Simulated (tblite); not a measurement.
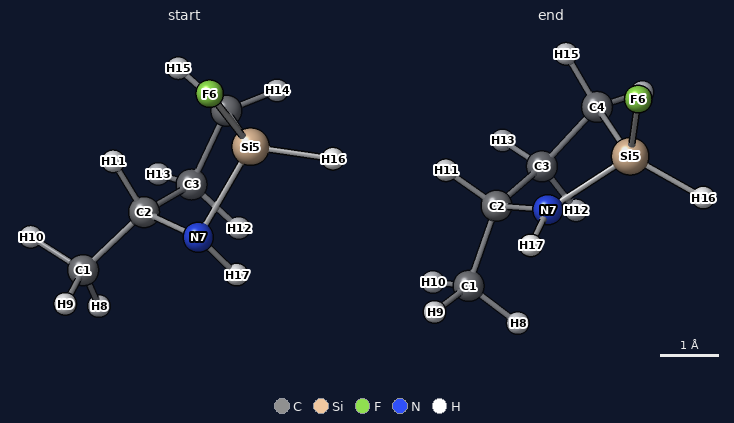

The structure of C4H10FNSi before (left) and after (right) a relaxation, at one scale.

Style: ball-and-stick. Shown from a free direction.

The calculation used tblite 0.8.0, GFN2-xTB geometry optimisation, gas phase. 

Summarise the run.

Answer. The largest move after the best rigid fit is that of H17, 1.88 Å. Largest moves by element: H 1.88 Å, F 1.07 Å, N 0.57 Å, C 0.43 Å, Si 0.30 Å. Some distances before and after: Si5–N7 1.816 → 1.700 Å, Si5–F6 1.665 → 1.619 Å, N7–H17 1.048 → 1.005 Å, C1–H10 1.117 → 1.087 Å. Among the angles between lasting bonds that change: Si5–N7–H17 104.2° → 128.1°, C2–N7–Si5 96.1° → 116.7°, F6–Si5–H16 113.9° → 103.3°. Among other motions, torsion angles change about C2–C3 by about 40°, C1–C2 by about 30°. After 103 geometry steps the energy has fallen by 101.7 kJ/mol.

Cost: the GFN2-xTB geometry optimisation behind this (17 atoms in its input) needed 2.1 s (wall time) on one thread of Intel Xeon at 2.5 GHz, with a peak memory of 0.18 GiB. The host was shared with other jobs.
